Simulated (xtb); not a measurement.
**C₃H₈SSe: geometry relaxation (part 1 of 5)**

- system: C₃H₈SSe
- method: GFN2-xTB (xtb 6.7.1)

The geometry comes from this level: GFN2-xTB.

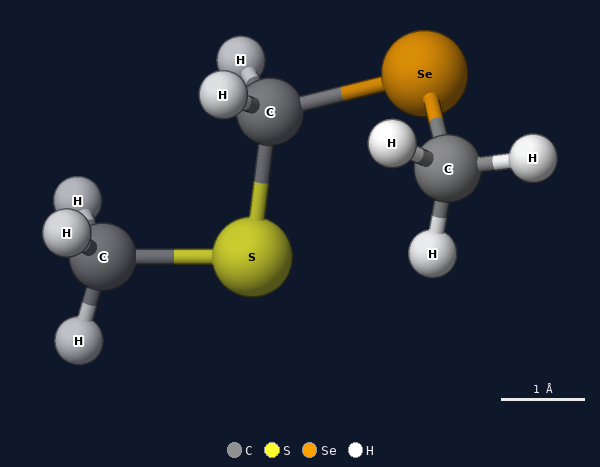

*The starting structure (ball-and-stick view, seen at a tilt).*

Bond lengths as drawn: C–H 1.08 to 1.09 Å, C–S 1.81 to 1.82 Å and C–Se 1.95 Å.

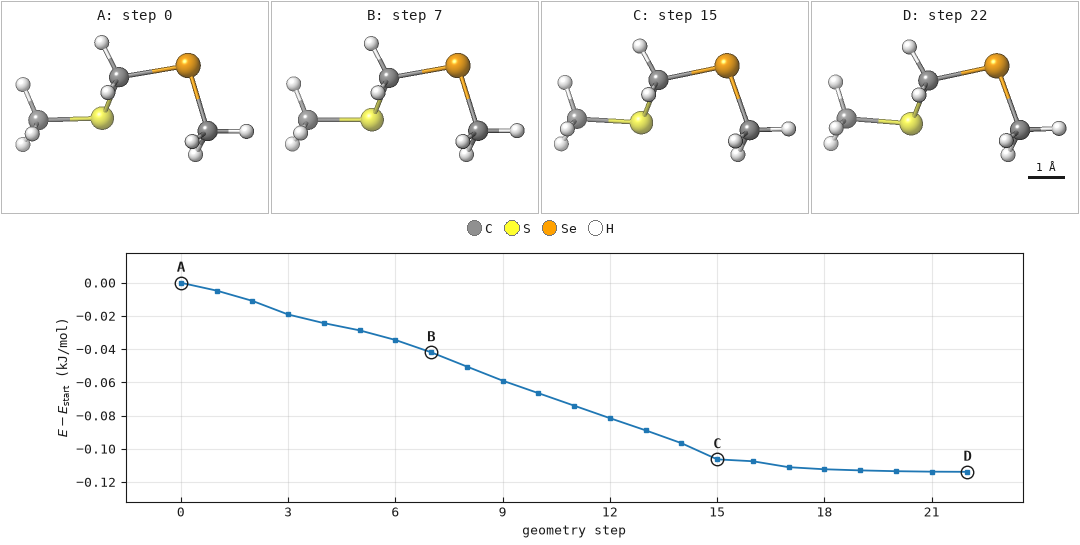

*Frames of the relaxation (ball-and-stick view, seen at a tilt) above the curves, on which the letters mark them (steps are counted from 0).*

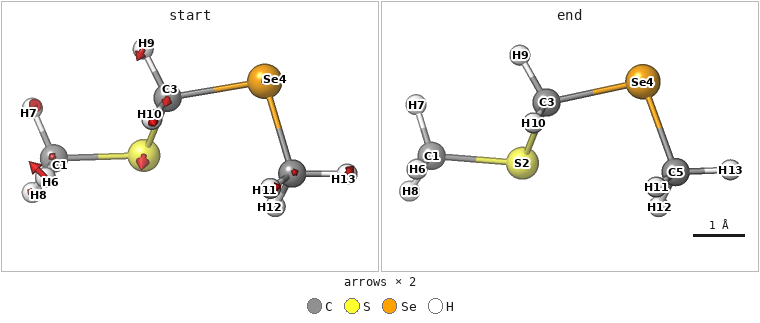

*Before (left) and after (right) the relaxation, at one scale (ball-and-stick view, seen at a tilt). The red arrows give the displacements, magnified 2 times.*

The largest move after the best rigid fit is that of H6, 0.24 Å. By element the largest moves are H 0.24 Å, S 0.20 Å, C 0.12 Å, Se 0.04 Å. After 22 geometry steps the energy has fallen by 0.11 kJ/mol. (Atoms are counted from 1 in the order of the input.)

The input that produced these results follows, with the program's output.

The input (geom.xyz):
```
13

C     -1.755410     1.729920     0.223330
S     -0.509670     0.896700    -0.797010
C      0.644140     0.440480     0.540550
Se     2.181990    -0.566420    -0.118510
C      1.200230    -2.129230    -0.750110
H     -2.154360     1.031540     0.954930
H     -1.309780     2.590700     0.715620
H     -2.542220     2.052310    -0.450520
H      1.030050     1.348410     1.005860
H      0.112810    -0.170650     1.273070
H      0.687100    -2.594880     0.088370
H      0.491240    -1.810530    -1.509760
H      1.923880    -2.818330    -1.175830
```

File input.inp:
```
$chrg 0
$spin 0
$end
```

Command:
```bash
xtb geom.xyz --gfn 2 --opt vtight -I input.inp -P 1 | tee run.log
```

Output:
```
* xtb version 6.7.1
   ID    Z sym.   atoms
    1    6 C      1, 3, 5
    2   16 S      2
    3   34 Se     4
    4    1 H      6-13

           -------------------------------------------------
          |                Calculation Setup                |
           -------------------------------------------------

          program call               : xtb geom.xyz --gfn 2 --opt vtight -I input.inp -P 1
          coordinate file            : geom.xyz
          omp threads                :                     1

           -------------------------------------------------
          |                 G F N 2 - x T B                 |
           -------------------------------------------------

      * Hamiltonian:
        H0-scaling (s, p, d)           1.850000    2.230000    2.230000
        zeta-weighting                 0.500000
      * Dispersion:
        s8                             2.700000
        a1                             0.520000
        a2                             5.000000
        s9                             5.000000
      * Repulsion:
        kExp                           1.500000    1.000000
        rExp                           1.000000
      * Coulomb:
        alpha                          2.000000
        third order                    shell-resolved
        anisotropic                    true
        a3                             3.000000
        a5                             4.000000
        cn-shift                       1.200000
        cn-exp                         4.000000
        max-rad                        5.000000

          ...................................................
          :                      SETUP                      :
          :.................................................:
          :  # basis functions                  40          :
          :  # atomic orbitals                  38          :
          :  # shells                           20          :
          :  # electrons                        32          :
          :  max. iterations                   250          :
          :  Hamiltonian                  GFN2-xTB          :
          :  restarted?                      false          :
          :  GBSA solvation                  false          :
          :  PC potential                    false          :
          :  electronic temp.          300.0000000     K    :
          :  accuracy                    1.0000000          :
          :  -> integral cutoff          0.2500000E+02      :
          :  -> integral neglect         0.1000000E-07      :
          :  -> SCF convergence          0.1000000E-05 Eh   :
          :  -> wf. convergence          0.1000000E-03 e    :
          :  Broyden damping             0.4000000          :
          :  net charge                          0          :
          :  unpaired electrons                  0          :
          ...................................................

 iter      E             dE          RMSdq      gap      omega  full diag
   1    -17.0035973 -0.170036E+02  0.519E+00    4.54       0.0  T
   2    -17.0522161 -0.486188E-01  0.359E+00    4.05       1.0  T
   3    -17.0550696 -0.285357E-02  0.136E+00    4.08       1.0  T
   4    -17.0560584 -0.988810E-03  0.571E-01    3.94       1.0  T
   5    -17.0564670 -0.408582E-03  0.271E-01    3.95       1.0  T
   6    -17.0564800 -0.129919E-04  0.663E-02    3.94       1.0  T
   7    -17.0564831 -0.306153E-05  0.345E-02    3.94       1.0  T
   8    -17.0564840 -0.924522E-06  0.169E-02    3.94       1.6  T
   9    -17.0564842 -0.179696E-06  0.528E-03    3.94       5.3  T
  10    -17.0564842 -0.317667E-07  0.193E-03    3.94      14.4  T
  11    -17.0564842 -0.432720E-08  0.888E-04    3.94      31.2  T
  12    -17.0564842 -0.115055E-08  0.256E-04    3.94     108.3  T

   *** convergence criteria satisfied after 12 iterations ***

         #    Occupation            Energy/Eh            Energy/eV
      -------------------------------------------------------------
         1        2.0000           -0.7484923             -20.3675
       ...           ...                  ...                  ...
        10        2.0000           -0.4968630             -13.5203
        11        2.0000           -0.4893383             -13.3156
        12        2.0000           -0.4660745             -12.6825
        13        2.0000           -0.4549337             -12.3794
        14        2.0000           -0.4404012             -11.9839
        15        2.0000           -0.3663465              -9.9688
        16        2.0000           -0.3643712              -9.9150 (HOMO)
        17                         -0.2195338              -5.9738 (LUMO)
        18                         -0.2107952              -5.7360
        19                         -0.1554552              -4.2302
        20                         -0.1339826              -3.6459
        21                         -0.0124167              -0.3379
       ...                                ...                  ...
        38                          0.6961854              18.9442
      -------------------------------------------------------------
                  HL-Gap            0.1448373 Eh            3.9412 eV
             Fermi-level           -0.2919525 Eh           -7.9444 eV

 SCC (total)                   0 d,  0 h,  0 min,  0.025 sec
 SCC setup                      ...        0 min,  0.000 sec (  0.964%)
 Dispersion                     ...        0 min,  0.000 sec (  1.165%)
 classical contributions        ...        0 min,  0.000 sec (  0.169%)
 integral evaluation            ...        0 min,  0.004 sec ( 14.307%)
 iterations                     ...        0 min,  0.013 sec ( 52.857%)
 molecular gradient             ...        0 min,  0.007 sec ( 28.970%)
 printout                       ...        0 min,  0.000 sec (  1.402%)

         :::::::::::::::::::::::::::::::::::::::::::::::::::::
         ::                     SUMMARY                     ::
         :::::::::::::::::::::::::::::::::::::::::::::::::::::
         :: total energy             -16.895045100385 Eh    ::
         :: gradient norm              0.000528854253 Eh/a0 ::
         :: HOMO-LUMO gap              3.941224086395 eV    ::
         ::.................................................::
         :: SCC energy               -17.056476074750 Eh    ::
         :: -> isotropic ES            0.004929103403 Eh    ::
         :: -> anisotropic ES          0.001096352658 Eh    ::
         :: -> anisotropic XC          0.012992340378 Eh    ::
         :: -> dispersion             -0.008684684453 Eh    ::
         :: repulsion energy           0.161430974365 Eh    ::
         :: add. restraining           0.000000000000 Eh    ::
         :: total charge              -0.000000000000 e     ::
         :::::::::::::::::::::::::::::::::::::::::::::::::::::

      -----------------------------------------------------------
     |                   =====================                   |
     |                        A N C O P T                        |
     |                   =====================                   |
     |               Approximate Normal Coordinate               |
     |                Rational Function Optimizer                |
      -----------------------------------------------------------
      -----------------------------------------------------------
     |                   =====================                   |
     |                        A N C O P T                        |
     |                   =====================                   |
     |               Approximate Normal Coordinate               |
     |                Rational Function Optimizer                |
      -----------------------------------------------------------

          ...................................................
          :                      SETUP                      :
          :.................................................:
          :   optimization level         verytight          :
          :   max. optcycles                   260          :
          :   ANC micro-cycles                  20          :
          :   degrees of freedom                33          :
          :.................................................:
          :   RF solver                   davidson          :
          :   write xtbopt.log                true          :
          :   linear?                        false          :
          :   energy convergence         0.1000000E-06 Eh   :
          :   grad. convergence          0.2000000E-03 Eh/α :
          :   maxmium RF displ.          1.0000000          :
          :   Hlow (freq-cutoff)         0.1000000E-01      :
          :   Hmax (freq-cutoff)         5.0000000          :
          :   S6 in model hess.         20.0000000          :
          ...................................................

generating ANC from exact Hessian ...
Using Lindh-Hessian (1995)
 Shifting diagonal of input Hessian by    8.9544028802854905E-003
 Lowest  eigenvalues of input Hessian
    0.000000    0.000000    0.000000    0.000000    0.000000    0.000000
    0.010000    0.010751    0.011163    0.012519    0.014003    0.015016
    0.020192    0.035571    0.037151    0.046845    0.055761    0.056350
 Highest eigenvalues
    1.047850    1.051273    1.101116    1.104480    1.119254    1.124591

........................................................................
.............................. CYCLE    1 ..............................
........................................................................

 iter      E             dE          RMSdq      gap      omega  full diag
   1    -17.0564842 -0.170565E+02  0.103E-04    3.94       0.0  T
   2    -17.0564842 -0.217533E-10  0.486E-05    3.94     570.4  T
   3    -17.0564842 -0.210321E-11  0.299E-05    3.94     928.5  T
     SCC iter.                  ...        0 min,  0.004 sec
     gradient                   ...        0 min,  0.007 sec
 * total energy  :   -16.8950451 Eh     change       -0.1188560E-09 Eh
   gradient norm :     0.0005264 Eh/α   predicted     0.0000000E+00 (-100.00%)
   displ. norm   :     0.0146630 α      lambda       -0.1767758E-05
   maximum displ.:     0.0090587 α      in ANC's #1, #5, #2, ...

........................................................................
.............................. CYCLE    2 ..............................
........................................................................

 iter      E             dE          RMSdq      gap      omega  full diag
   1    -17.0567127 -0.170567E+02  0.173E-02    3.94       0.0  T
   2    -17.0567127 -0.537993E-07  0.851E-03    3.94       3.3  T
   3    -17.0567128 -0.923954E-08  0.187E-03    3.94      14.8  T
   4    -17.0567128 -0.309682E-08  0.924E-04    3.94      30.0  T
   5    -17.0567128 -0.176069E-09  0.214E-04    3.94     129.7  T
     SCC iter.                  ...        0 min,  0.007 sec
     gradient                   ...        0 min,  0.007 sec
 * total energy  :   -16.8950469 Eh     change       -0.1798871E-05 Eh
   gradient norm :     0.0001973 Eh/α   predicted    -0.8826951E-06 ( -50.93%)
   displ. norm   :     0.0294292 α      lambda       -0.1970614E-05
   maximum displ.:     0.0178228 α      in ANC's #5, #1, #2, ...

........................................................................
.............................. CYCLE    3 ..............................
........................................................................
```

Time and hardware: the xtb run behind this (13 atoms in its input) needed 0.54 s on one thread of Intel Xeon at 2.5 GHz (Skylake/Cascade Lake). The host was shared with other jobs, which can slow a run.
